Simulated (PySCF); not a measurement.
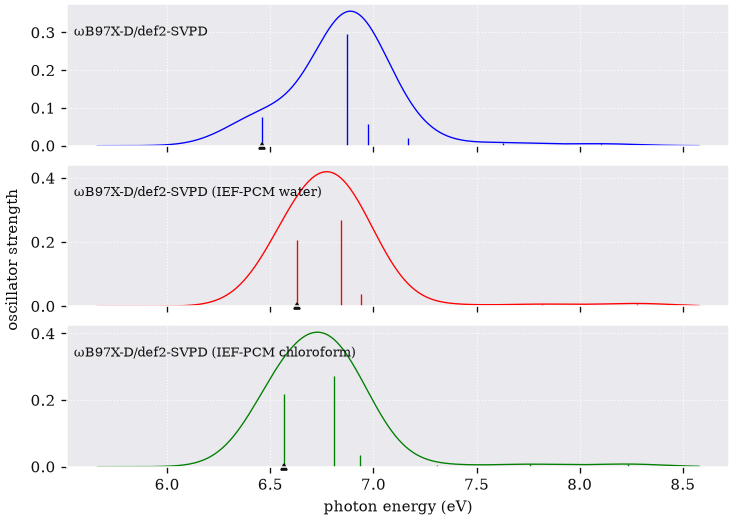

Vertical TDDFT spectra of C₂H₅FO₂Si, SMILES O[SiH2]O/C=C/F at one geometry and several levels (PySCF 2.14.0, at a PBE0-D3(BJ)/def2-SVP geometry (no frequency check)); sticks with Gaussians of 1/e half-width 0.25 eV, the triangle marks S1, which has the same leading orbital pair at all these levels. Only the lowest states were computed, so the high end is incomplete.

Question: Order the levels by their S1 energy.

Answer: From lowest to highest: ωB97X-D/def2-SVPD 6.46 eV, ωB97X-D/def2-SVPD (IEF-PCM chloroform) 6.56 eV, ωB97X-D/def2-SVPD (IEF-PCM water) 6.63 eV; a spread of 0.17 eV.

Caveats, for all or some of the runs: core orbitals are frozen in the response; one conformer of a flexible molecule.

Time and hardware: 3 timed runs behind this (TDDFT wB97X-D/def2-SVPD; inputs of 11 atoms) needed 15 to 20 s of wall time each, on one thread of AMD EPYC 7B13. The hosts were shared with other jobs.
